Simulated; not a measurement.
Geometry relaxation of CH$_{5}$FOSi

System: CH$_{5}$FOSi.
Method: PBE0/def2-SVP, RKS.

The geometry comes from this level: PBE0-D4/def2-TZVP. Figures and captions count atoms from 1; the log counts them from 0 in places.

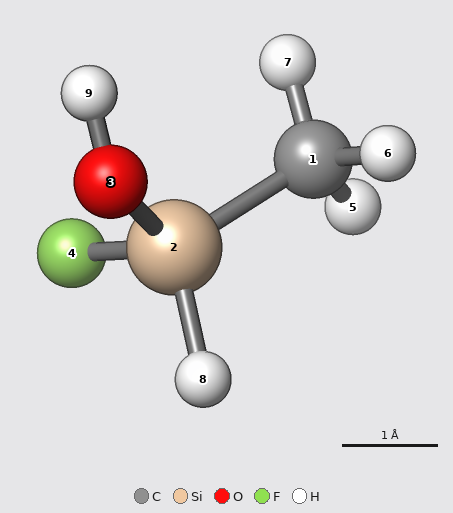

*The input geometry (ball-and-stick view, seen at a tilt; atoms are numbered from 1 in the order of the input).*

Bond lengths as drawn: C–H 1.09 Å, C–Si 1.85 Å, F–Si 1.60 Å, H–O 0.96 Å, H–Si 1.48 Å and O–Si 1.63 Å.

## The input
```yaml
crystal:
  periodic: [false, false, false]
  atoms:
    - {symbol: C, position_ang: [-1.059200, 0.382700, 0.202100]}
    - {symbol: Si, position_ang: [0.598700, -0.059400, -0.491700]}
    - {symbol: O, position_ang: [1.699800, -0.426000, 0.658800]}
    - {symbol: F, position_ang: [0.386100, -1.319200, -1.457200]}
    - {symbol: H, position_ang: [-1.759300, 0.624200, -0.601500]}
    - {symbol: H, position_ang: [-0.982100, 1.251700, 0.860100]}
    - {symbol: H, position_ang: [-1.484000, -0.445000, 0.776700]}
    - {symbol: H, position_ang: [1.214000, 1.018000, -1.292600]}
    - {symbol: H, position_ang: [1.474600, -1.073100, 1.328200]}
basis:
  gaussian:
    orbitals: def2-SVP
hamiltonian:
  xc: {name: PBE0}
relax: {}
```

Run on 1 thread of Intel Xeon @ 2.50GHz (Skylake/Cascade Lake), 32 GiB of memory available, shared host.

Launched with:
```bash
dft run molecule.yaml --threads 1 --pin off --max-ram 3480MiB --events-out events.jsonl --progress --plain --runs-dir runs
```

## What the program printed
```
The last accepted step is kept in runs//last_step.txt (removed where the run ends without a failure and the disk answers)
Functional definition: PBE0
  name "PBE0"
  parameter a = 0.25
  parameter kappa = 0.804
  parameter beta = 0.06672455060314922
  exchange = (1 - a)*pbe_x(kappa = kappa, mu = beta*pi^2/3) + a*exact_x
  correlation = pbe_c(beta = beta)
881 factors; integrals over basis functions are off by at most 3.6e-4 eV
mean field evaluation 1: about -13739.4203 eV, gradient 6.2e1 eV
mean field evaluation 2: about -13735.3816 eV, gradient 7.7e1 eV
mean field evaluation 4: about -13746.7006 eV, gradient 2.1e0 eV
mean field evaluation 8: about -13746.7144 eV, gradient 1.5e-1 eV
mean field -13746.71447773 eV, -505.1824391990 hartree, gradient 2.2e-5 eV, S^2 0.000000; 0 other end points of the search recorded, 0 dependent functions left out
the calculation of the forces begins
reference -13746.71450111 eV, -505.1824400582 hartree; 21, 21 occupied and 64, 64 virtual orbitals, 881 factors
relax step   1: F+E_penalty+E_count = -13746.71447773 eV  Δ(F+E_penalty+E_count) = +0.000e0 eV  max|allowed force component| = 7.947e-1 eV/Å  Δτ_max = 0.0000 Å  (23 SCF iters, accepted)
these checks for a lower state are left out or cut short: starts, cluster_reference, orbital_swaps, neighbouring_geometries, increment
881 factors; integrals over basis functions are off by at most 3.6e-4 eV
mean field evaluation 16: about -13746.7248 eV, gradient 1.1e0 eV
mean field -13746.73151662 eV, -505.1830653664 hartree, gradient 7.4e-5 eV, S^2 0.000000; 0 other end points of the search recorded, 0 dependent functions left out
the calculation of the forces begins
reference -13746.73154000 eV, -505.1830662256 hartree; 21, 21 occupied and 64, 64 virtual orbitals, 881 factors
relax step   2: F+E_penalty+E_count = -13746.73151662 eV  Δ(F+E_penalty+E_count) = -1.704e-2 eV  max|allowed force component| = 4.837e-1 eV/Å  Δτ_max = 0.0114 Å  (25 SCF iters, accepted)
these checks for a lower state are left out or cut short: starts, cluster_reference, orbital_swaps, neighbouring_geometries, increment
881 factors; integrals over basis functions are off by at most 3.7e-4 eV
mean field -13746.73756139 eV, -505.1832875076 hartree, gradient 7.8e-5 eV, S^2 0.000000; 0 other end points of the search recorded, 0 dependent functions left out
the calculation of the forces begins
reference -13746.73758476 eV, -505.1832883665 hartree; 21, 21 occupied and 64, 64 virtual orbitals, 881 factors
relax step   3: F+E_penalty+E_count = -13746.73756139 eV  Δ(F+E_penalty+E_count) = -6.045e-3 eV  max|allowed force component| = 5.297e-2 eV/Å  Δτ_max = 0.0116 Å  (25 SCF iters, accepted)
these checks for a lower state are left out or cut short: starts, cluster_reference, orbital_swaps, neighbouring_geometries, increment
881 factors; integrals over basis functions are off by at most 3.7e-4 eV
mean field -13746.73783492 eV, -505.1832975597 hartree, gradient 8.0e-5 eV, S^2 0.000000; 0 other end points of the search recorded, 0 dependent functions left out
the calculation of the forces begins
reference -13746.73785828 eV, -505.1832984181 hartree; 21, 21 occupied and 64, 64 virtual orbitals, 881 factors
relax step   4: F+E_penalty+E_count = -13746.73783492 eV  Δ(F+E_penalty+E_count) = -2.735e-4 eV  max|allowed force component| = 5.900e-2 eV/Å  Δτ_max = 0.0107 Å  (24 SCF iters, accepted)
these checks for a lower state are left out or cut short: starts, cluster_reference, orbital_swaps, neighbouring_geometries, increment
881 factors; integrals over basis functions are off by at most 3.6e-4 eV
mean field evaluation 32: about -13746.7377 eV, gradient 2.9e-1 eV
mean field -13746.73791846 eV, -505.1833006299 hartree, gradient 2.4e-5 eV, S^2 0.000000; 0 other end points of the search recorded, 0 dependent functions left out
the calculation of the forces begins
reference -13746.73794180 eV, -505.1833014876 hartree; 21, 21 occupied and 64, 64 virtual orbitals, 881 factors
relax step   5: F+E_penalty+E_count = -13746.73791846 eV  Δ(F+E_penalty+E_count) = -8.354e-5 eV  max|allowed force component| = 9.457e-3 eV/Å  Δτ_max = 0.0036 Å  (22 SCF iters, accepted)
```

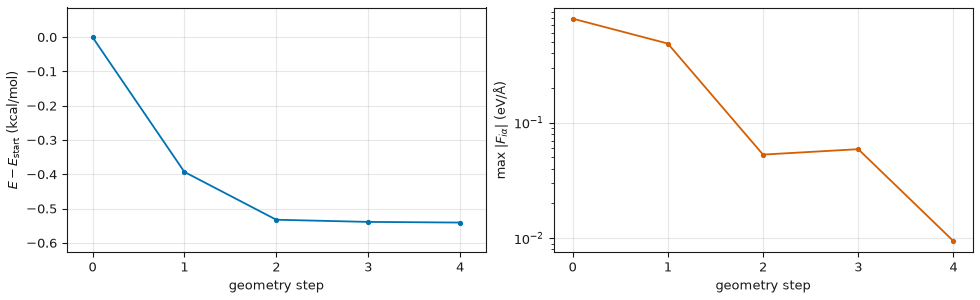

*Progress of the relaxation, step by step (the first geometry is step 0 here and step 1 in the log).*

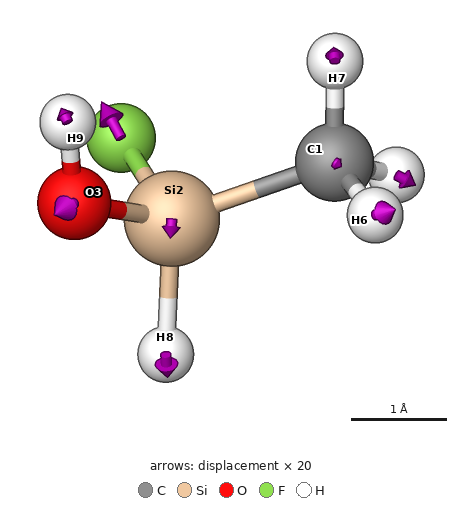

*The starting structure with the displacements as pink arrows, magnified 20 times (ball-and-stick view, seen at a tilt). The two geometries are laid on each other by the best rigid fit.*

The atom that moves furthest after the best rigid fit is F4 (0.024 Å). By element the largest moves are F 0.024 Å, O 0.021 Å, H 0.017 Å, Si 0.011 Å, C 0.005 Å. Among the contacts that change: Si2–F4 1.601 → 1.628 Å, Si2–O3 1.634 → 1.653 Å, C1–H5 1.093 → 1.101 Å, C1–Si2 1.851 → 1.858 Å. After 4 geometry steps the energy has fallen by 0.54 kcal/mol. Largest force component: 0.79 eV/Å at the start, 0.0095 eV/Å at the end. (Atoms are counted from 1 in the order of the input.)

```
881 factors; integrals over basis functions are off by at most 3.6e-4 eV
mean field -13746.73791846 eV, -505.1833006299 hartree, gradient 2.4e-5 eV, S^2 0.000000; 1 other end points of the search recorded, 0 dependent functions left out
the calculation of the forces begins
reference -13746.73794180 eV, -505.1833014876 hartree; 21, 21 occupied and 64, 64 virtual orbitals, 881 factors
Total energy: -13746.73794180 eV, -505.1833014876 hartree
Atom 0 at    -1.061103     0.387164     0.203052 Å, force     0.002361     0.005061     0.001073 eV/Å
Atom 1 at     0.604510    -0.050590    -0.494101 Å, force    -0.004727    -0.009457     0.005650 eV/Å
Atom 2 at     1.715862    -0.422398     0.671232 Å, force     0.000778     0.003547    -0.006134 eV/Å
Atom 3 at     0.384437    -1.342689    -1.460157 Å, force     0.004780     0.001997    -0.002390 eV/Å
Atom 4 at    -1.766656     0.633422    -0.605711 Å, force    -0.002636     0.001125     0.001285 eV/Å
Atom 5 at    -0.990211     1.257391     0.873744 Å, force    -0.004249     0.000220    -0.000368 eV/Å
Atom 6 at    -1.488288    -0.453074     0.773368 Å, force    -0.000525     0.000418    -0.000596 eV/Å
Atom 7 at     1.216626     1.026858    -1.305656 Å, force     0.002960    -0.002565     0.001394 eV/Å
Atom 8 at     1.473423    -1.082183     1.327129 Å, force     0.001259    -0.000346     0.000088 eV/Å
Dipole moment:    -0.283597     0.064958     0.364264 e Å
```

## Trajectory as extended XYZ (Å, eV, eV/Å), 5 frames, from step=1 to step=5
```
9
Properties=species:S:1:pos:R:3:forces:R:3 step=1 energy=-13746.71448
C    -1.0592    0.3827    0.2021    0.1464  -0.0295  -0.0459
Si    0.5987   -0.0594   -0.4917   -0.1364   0.7947   0.0915
O     1.6998   -0.4260    0.6588    0.4441  -0.0522   0.3462
F     0.3861   -1.3192   -1.4572   -0.1394  -0.7756  -0.5665
H    -1.7593    0.6242   -0.6015   -0.1922   0.0625  -0.2053
H    -0.9821    1.2517    0.8601    0.0044   0.2268   0.1756
H    -1.4840   -0.4450    0.7767   -0.1180  -0.2132   0.1466
H     1.2140    1.0180   -1.2926    0.0243   0.0964  -0.0578
H     1.4746   -1.0731    1.3282   -0.0332  -0.1099   0.1156
9
Properties=species:S:1:pos:R:3:forces:R:3 step=2 energy=-13746.73152
C    -1.0596    0.3846    0.2020    0.0191  -0.0052  -0.0037
Si    0.6024   -0.0579   -0.4947   -0.0995   0.4837   0.0807
O     1.7059   -0.4287    0.6638    0.2498  -0.0470   0.2024
F     0.3850   -1.3288   -1.4633   -0.0692  -0.4296  -0.3150
H    -1.7650    0.6272   -0.6051   -0.0518   0.0165  -0.0516
H    -0.9853    1.2575    0.8654   -0.0006   0.0568   0.0445
H    -1.4866   -0.4489    0.7783   -0.0321  -0.0543   0.0362
H     1.2143    1.0256   -1.2980    0.0087   0.0077  -0.0096
H     1.4775   -1.0767    1.3345   -0.0244  -0.0285   0.0160
9
Properties=species:S:1:pos:R:3:forces:R:3 step=3 energy=-13746.73756
C    -1.0621    0.3867    0.2026    0.0016  -0.0041  -0.0043
Si    0.6037   -0.0539   -0.4953   -0.0351   0.0435   0.0137
O     1.7133   -0.4286    0.6682    0.0530   0.0059   0.0189
F     0.3837   -1.3385   -1.4695   -0.0021  -0.0271  -0.0123
H    -1.7695    0.6306   -0.6054    0.0032  -0.0003  -0.0031
H    -0.9908    1.2597    0.8696    0.0035   0.0008   0.0011
H    -1.4902   -0.4501    0.7772    0.0045  -0.0025  -0.0019
H     1.2184    1.0271   -1.3012   -0.0023  -0.0108   0.0037
H     1.4821   -1.0791    1.3368   -0.0263  -0.0053  -0.0160
9
Properties=species:S:1:pos:R:3:forces:R:3 step=4 energy=-13746.73783
C    -1.0622    0.3868    0.2031   -0.0032   0.0006   0.0034
Si    0.6034   -0.0529   -0.4936    0.0083   0.0590  -0.0381
O     1.7156   -0.4226    0.6699    0.0220   0.0023   0.0098
F     0.3865   -1.3419   -1.4630   -0.0078  -0.0210  -0.0054
H    -1.7686    0.6340   -0.6047    0.0027  -0.0016  -0.0036
H    -0.9904    1.2576    0.8730    0.0013  -0.0001   0.0005
H    -1.4911   -0.4517    0.7746    0.0017  -0.0024  -0.0005
H     1.2190    1.0255   -1.3042   -0.0197  -0.0181   0.0156
H     1.4765   -1.0809    1.3278   -0.0052  -0.0188   0.0184
9
Properties=species:S:1:pos:R:3:forces:R:3 step=5 energy=-13746.73792
C    -1.0611    0.3872    0.2031    0.0024   0.0051   0.0011
Si    0.6045   -0.0506   -0.4941   -0.0047  -0.0095   0.0056
O     1.7159   -0.4224    0.6712    0.0008   0.0035  -0.0061
F     0.3844   -1.3427   -1.4602    0.0048   0.0020  -0.0024
H    -1.7667    0.6334   -0.6057   -0.0026   0.0011   0.0013
H    -0.9902    1.2574    0.8737   -0.0042   0.0002  -0.0004
H    -1.4883   -0.4531    0.7734   -0.0005   0.0004  -0.0006
H     1.2166    1.0269   -1.3057    0.0030  -0.0026   0.0014
H     1.4734   -1.0822    1.3271    0.0013  -0.0003   0.0001
```

## Results in brief

```csv
quantity,value
outcome,converged
total energy,−505.183301 hartree
basis functions,85
largest force,0.012 eV/Å
SCF solution under orbital rotations,stable
dipole moment,2.24 D
wall time,24 s
peak memory,0.18 GiB
```
